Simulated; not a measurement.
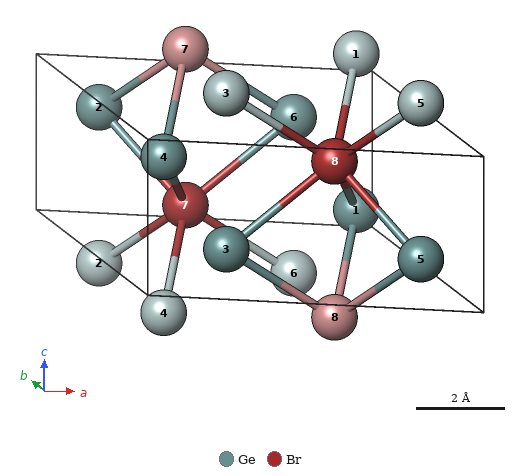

*The structure as given in the input (ball-and-stick view of the cell of the calculation, seen slightly off an axis; neighbours outside the cell are drawn fainter; atoms are numbered from 1 in the order of the input).*

# Single-point calculation of Ge$_{3}$Br

The run: single-point calculation of Ge$_{3}$Br (P6₃/mmc, 8 atoms in the cell). Method and program: DFT, r2SCAN, dispersion d3bjatm, plane waves, PAW, no spin polarisation.

The structure was made by swapping elements on the sites of another compound; it need not be a known phase. Figures and captions count atoms from 1; the log counts them from 0 in places.

## Output
```
Warning: crystal.symmetry: narrowed to the stabiliser of the k-point mesh — unitary ops 24 → 8; excluded 16 operations that carry a point of the 6×6×8 mesh (shift [0.5, 0.5, 0.5]) off the mesh (the run samples exactly the mesh kpoints.mp_grid names, as under crystal.symmetry.detect: false, and its converged state has the mesh's symmetry, not the crystal's; ε∞, the Born charges and the force constants of a linear response (`dielectric:` by the response, `phonons.method: dfpt`) are averaged over those of the crystal's operations that the state keeps within a tolerance, where `mesh_tensors`, `unaveraged_element` or `gamma_mean_max_change_ev_ang2` stands beside them; a row that `dielectric.field_direction` solves alone is averaged likewise, with nothing beside; a Γ-centred mesh of equal divisions is mapped onto itself by every operation and keeps the whole group, as does a half-shifted one under kpoints.further_shifts: images)
Engine: dft, aarch64-unknown-linux-gnu
Pseudopotentials: kind: paw
Pseudopotential: Ge, paw, valence charge 14, recommended cutoff 500 eV (meta_gga), Ge.paw
Pseudopotential: Br, paw, valence charge 7, recommended cutoff 500 eV (meta_gga), Br.paw
Functional definition: r2SCAN
  parameter k0 = 0.174
  parameter k1 = 0.065
  parameter a1 = 4.9479
  exchange = r2scan_x(k0 = k0, k1 = k1, a1 = a1)
  correlation = r2scan_c
Crystal: 8 atoms, lattice volume = 194.607 Å³
Basis set: ecut = 500 eV, 4999 PW (Γ), exchange–correlation on 240×240×108 points (64 copies of the dense FFT grid, shifted against one another)
Bands: 59, of which v1, the nominal top of the filled ones, is band 49 counted from 1 (48 counted from 0)
Symmetry: 8 space group operations
k-points: 48 of 288
Non-local potential: Ge, projectors of the file, l = 0: 2, l = 1: 2, l = 2: 3, l = 3: 1
Non-local potential: Br, projectors of the file, l = 0: 2, l = 1: 2, l = 2: 2
PAW form: soft (Blöchl's): semilocal exchange-correlation on the pseudo side does not see the compensation charge
PAW frozen core: Ge, regenerated for the run's functional (the file was generated under x = pbe(κ = 0.804, μ = 0.2195149727645171), c = pbe(β = 0.06672455060314922))
PAW frozen core: Br, regenerated for the run's functional (the file was generated under x = pbe(κ = 0.804, μ = 0.2195149727645171), c = pbe(β = 0.06672455060314922))
PAW one-centre angular grid: Ge, 590 points (default); XC on 160 Gauss nodes
PAW one-centre angular grid: Br, 302 points (default); XC on 160 Gauss nodes
Initial density: superposition of atomic densities (neutral atoms: chi_scale 0, normalization atom), corrected by the library's trained network
Initial wavefunctions: pseudopotential atomic-orbital guess
Functional: x = r2scan, c = r2scan; τ floored in thin density (d = 2e-4 eV/Å³)
SCF iter   1: F=—  HF=-31401.519815 eV  |F-HF|=—  |Δ(HF+E_count)|=         —  Δρ=5.91e-3  dr2=5.33e-2  dr2_τ=4.57e-3  ethr=1.77e-3  ⟨swp⟩=6.5  Hψ=10416  notcnv=0  defer=10
SCF iter   2: F=—  HF=-31401.545697 eV  |F-HF|=—  |Δ(HF+E_count)|=   2.59e-2  Δρ=1.90e-3  dr2=1.48e-2  dr2_τ=1.80e-4  ethr=5.43e-5  ⟨swp⟩=2.0  Hψ=5976  notcnv=0  defer=120
SCF iter   3: F=—  HF=-31401.546308 eV  |F-HF|=—  |Δ(HF+E_count)|=   6.11e-4  Δρ=1.45e-3  dr2=1.03e-2  dr2_τ=1.92e-4  ethr=1.51e-5  ⟨swp⟩=2.4  Hψ=4302  notcnv=0  defer=120
SCF iter   4: F=—  HF=-31401.545261 eV  |F-HF|=—  |Δ(HF+E_count)|=   1.05e-3  Δρ=7.70e-4  dr2=8.18e-4  dr2_τ=1.82e-5  ethr=1.05e-5  ⟨swp⟩=2.0  Hψ=3046  notcnv=0  defer=120
SCF iter   5: F=—  HF=-31401.545586 eV  |F-HF|=—  |Δ(HF+E_count)|=   3.25e-4  Δρ=2.98e-4  dr2=1.21e-4  dr2_τ=3.31e-6  ethr=8.34e-7  ⟨swp⟩=2.0  Hψ=3525  notcnv=0  defer=120
SCF iter   6: F=—  HF=-31401.545634 eV  |F-HF|=—  |Δ(HF+E_count)|=   4.80e-5  Δρ=5.37e-5  dr2=3.15e-6  dr2_τ=9.42e-8  ethr=1.23e-7  ⟨swp⟩=2.0  Hψ=3635  notcnv=0  defer=120
SCF iter   7: F=—  HF=-31401.545588 eV  |F-HF|=—  |Δ(HF+E_count)|=   4.60e-5  Δρ=1.37e-5  dr2=9.39e-7  dr2_τ=5.67e-9  ethr=3.22e-9  ⟨swp⟩=2.4  Hψ=4338  notcnv=0  defer=120
SCF iter   8: F=—  HF=-31401.545588 eV  |F-HF|=—  |Δ(HF+E_count)|=   1.17e-7  Δρ=7.01e-6  dr2=1.30e-7  dr2_τ=1.53e-9  ethr=9.58e-10  ⟨swp⟩=2.0  Hψ=3365  notcnv=0  defer=120
SCF iter   9: F=-31401.545588 eV  HF=-31401.545588 eV  |F-HF|=1.33e-8  |Δ(HF+E_count)|=   1.38e-7  Δρ=2.21e-6  dr2=1.14e-8  dr2_τ=9.62e-11  ethr=1.02e-10  ⟨swp⟩=9.5  Hψ=10639  notcnv=0
SCF 1 converged in 9 iterations: F = -31401.545588 eV  dr2 = 1.14e-8
  greatest PAW one-centre occupation: 0.998 electrons in one spin orbital (limit 2), on the Ge atom at site 4 (counted from 0), in its partial waves of l = 2
SCF converged after 9 iterations
Free energy (F): -31401.545588 eV
Harris-Foulkes:  -31401.545588 eV  (|F-HF|=1.33e-8)
Internal energy: -31401.509720 eV  (E = F + TS)
E sigma→0 (E₀):  -31401.527654 eV
Entropy (-TS):   -0.035868 eV (-4.483 meV/atom)
Fermi energy:    6.665075 eV
--- Per-component energies (eV) ---
  E_band       = -1063.086702
  E_kinetic    = 922.683058
  E_local      = -17092.255189  (includes V_loc(G=0)·N_el)
  E_nonlocal   = 2639.164995
  E_hartree    = 7498.344909
  E_xc         = -910.953260
  E_vxc        = -630.339104  (∫ρ·V_xc dr)
  E_paw        = -16723.247875  (= ΣΔE_a)
  E_vpaw       = -1933.986493  (= ΣTr[D̂ρ^β])
  E_aug_tail   = 0.000119  (compensation charges beyond the density's cutoff)
  E_vtau       = 34.958193  (kinetic-family band-sum trace: ∫τ·v_τ [+ j·A + Jᵃ·Aᵃ] dr)
  E_ewald      = -7727.468424
  E_disp       = -0.947071  (pairwise vdW)
  E_core_change = -6.830982  (= ΣΔE_core)
  E_smearing   = -0.035868  (= −TS)
  E_closure    = -0.000000  (closes the sum)
  Σ components = -31401.545588   (vs F -31401.545588, Δ=0.00e0)
--- Forces (eV/Å), atoms counted from 1 ---
  atom   1  Ge    -0.00299509    -0.08687953     0.00000000
  atom   2  Ge     0.07631030    -0.04405777     0.00000000
  atom   3  Ge     0.07374233     0.04603359     0.00000000
  atom   4  Ge     0.00299509     0.08687953     0.00000000
  atom   5  Ge    -0.07631030     0.04405777     0.00000000
  atom   6  Ge    -0.07374233    -0.04603359     0.00000000
  atom   7  Br    -0.00023519     0.00013579     0.00000000
  atom   8  Br     0.00023519    -0.00013579     0.00000000
  max |Σ_I F_I| component: 2.78e-17 eV/Å
--- Stress (GPa, compression-positive) ---
       -0.659647      -0.007258       0.000000
       -0.007258      -0.668028       0.000000
        0.000000       0.000000      -1.655452
  P = ⅓ Tr σ = -0.9944 GPa (-9.944 kbar)
--- Band table (eV; the first three rows and the last of 48) ---
  k-point 0: bands = ["-18.5259", "-18.5106", "-18.4980", "-18.4935", "-18.4935", "-18.4863", "-18.4858", "-18.4788", "-18.4778", "-18.4614", "-18.4609", "-18.4502", "-18.4341", "-18.4166", "-18.4163", "-18.3888", "-18.3878", "-18.3735", "-18.3597", "-18.3526", "-18.3522", "-18.3435", "-18.3428", "-18.3415", "-18.3005", "-18.2996", "-18.2931", "-18.2689", "-18.2679", "-18.2046", "-8.7385", "-8.5896", "-5.6926", "-3.6065", "-3.5671", "-0.3480", "-0.3064", "2.8797", "3.0655", "3.5610", "4.1414", "4.2075", "4.3993", "4.8541", "5.0459", "5.4663", "5.6340", "6.6053", "6.6738", "8.1139", "8.2780", "8.6029", "8.6682", "9.1587", "10.5580", "10.5934", "12.0838", "12.2009", "12.3814"]
  k-point 1: bands = ["-18.5106", "-18.5021", "-18.4967", "-18.4965", "-18.4938", "-18.4936", "-18.4890", "-18.4702", "-18.4694", "-18.4579", "-18.4576", "-18.4379", "-18.4336", "-18.3960", "-18.3958", "-18.3933", "-18.3924", "-18.3770", "-18.3610", "-18.3580", "-18.3518", "-18.3514", "-18.3465", "-18.3458", "-18.3078", "-18.3069", "-18.2958", "-18.2743", "-18.2735", "-18.2258", "-8.6362", "-8.5120", "-5.3556", "-3.2577", "-3.2263", "-0.0747", "-0.0525", "1.1790", "3.0278", "3.5021", "3.6559", "3.7487", "3.8771", "4.3579", "4.9959", "5.1808", "5.4369", "5.8506", "6.2575", "7.2931", "7.3571", "9.3999", "9.5401", "9.7401", "9.7705", "10.7531", "11.7822", "11.8871", "12.9408"]
  k-point 2: bands = ["-18.5010", "-18.5009", "-18.4926", "-18.4925", "-18.4844", "-18.4843", "-18.4730", "-18.4637", "-18.4629", "-18.4600", "-18.4598", "-18.4345", "-18.4268", "-18.3938", "-18.3931", "-18.3912", "-18.3745", "-18.3659", "-18.3657", "-18.3522", "-18.3513", "-18.3508", "-18.3484", "-18.3479", "-18.3211", "-18.3201", "-18.3068", "-18.2867", "-18.2861", "-18.2624", "-8.4811", "-8.4002", "-4.6794", "-2.5674", "-2.5535", "-0.6759", "0.2152", "0.2485", "2.3542", "2.3760", "2.5311", "3.1514", "3.8253", "3.8536", "4.9712", "5.1338", "5.4597", "5.8240", "6.3891", "6.5763", "6.8525", "9.2406", "9.4055", "9.9807", "10.0168", "10.5794", "10.9317", "11.6594", "11.6754"]
  k-point 47: bands = ["-18.4976", "-18.4972", "-18.4926", "-18.4921", "-18.4658", "-18.4655", "-18.4648", "-18.4647", "-18.4579", "-18.4573", "-18.4532", "-18.4406", "-18.4338", "-18.4246", "-18.3801", "-18.3800", "-18.3624", "-18.3624", "-18.3538", "-18.3434", "-18.3428", "-18.3361", "-18.3358", "-18.3349", "-18.3332", "-18.3327", "-18.3274", "-18.3070", "-18.3063", "-18.3038", "-8.3450", "-8.3330", "-3.6761", "-2.2687", "-1.6738", "-1.5988", "-0.6907", "-0.3858", "2.4159", "2.5964", "2.5972", "3.4308", "3.4466", "3.7577", "4.1711", "4.8529", "4.9349", "5.0084", "5.8443", "6.0426", "7.4575", "8.6195", "9.2336", "9.5062", "9.5711", "10.2272", "10.6704", "10.9015", "13.2657"]
```

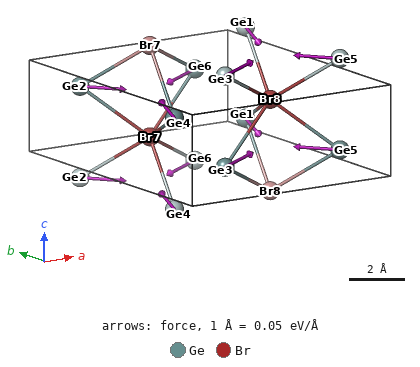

*Forces on the atoms as pink arrows (ball-and-stick view of the cell of the calculation, seen at an oblique angle; neighbours outside the cell are drawn fainter; atoms are numbered from 1 in the order of the input).*

The largest act on all 6 Ge atoms (0.09 eV/Å). The geometry is not a stationary point of this energy.

This output came from the following input.

## Input
```yaml
crystal:
  lattice:
    - [7.8040350491, 0.0, 0.0]
    - [-3.9020175246, 6.7584926045, 0.0]
    - [0.0, 0.0, 3.6896810213]
  atoms:
    - { symbol: Ge, position: [0.8597735857, 0.7195471714, 0.25] }
    - { symbol: Ge, position: [0.1402264143, 0.8597735857, 0.75] }
    - { symbol: Ge, position: [0.2804528286, 0.1402264143, 0.25] }
    - { symbol: Ge, position: [0.1402264143, 0.2804528286, 0.75] }
    - { symbol: Ge, position: [0.8597735857, 0.1402264143, 0.25] }
    - { symbol: Ge, position: [0.7195471714, 0.8597735857, 0.75] }
    - { symbol: Br, position: [0.3333333333, 0.6666666667, 0.25] }
    - { symbol: Br, position: [0.6666666667, 0.3333333333, 0.75] }
basis:
  ecutwfc: 500
kpoints:
  mp_grid: { grid: [6, 6, 8], shift: [0.5, 0.5, 0.5] }
hamiltonian:
  xc: r2scan
  dispersion: d3bjatm
scf:
  occupations: { method: gaussian, width: 0.1 }
  mixing: { preconditioner: none }
output:
  forces: true
  eigenvalues: true
  stress: true
```

Launched with:
```bash
dft run input.yaml --threads 1 --pin off --max-ram 2560MiB --backend cpu --events-out ev --progress --plain --runs-dir out
```

## Summary

```csv
quantity,value
outcome,converged
space group (tolerance 0.01 Å),P6₃/mmc (194)
electrons treated,98
free energy,−31401.5456 eV
Fermi energy,6.665 eV
gap on the k-point mesh,none (metallic)
pressure,−0.99 GPa
largest force (length of the vector),0.088 eV/Å
hardware,"1 thread of Arm Neoverse V2, 24 GiB of memory available, shared host"
wall time,63 s
peak memory,1.1 GiB
```

## Remarks

Settings chosen away from the usual ones: hamiltonian.dispersion set to d3bjatm; kpoints.mp_grid.shift set to [0.5, 0.5, 0.5]; scf.mixing.preconditioner set to none. Warnings of the run: the k-point mesh lowers the symmetry that the run can use.
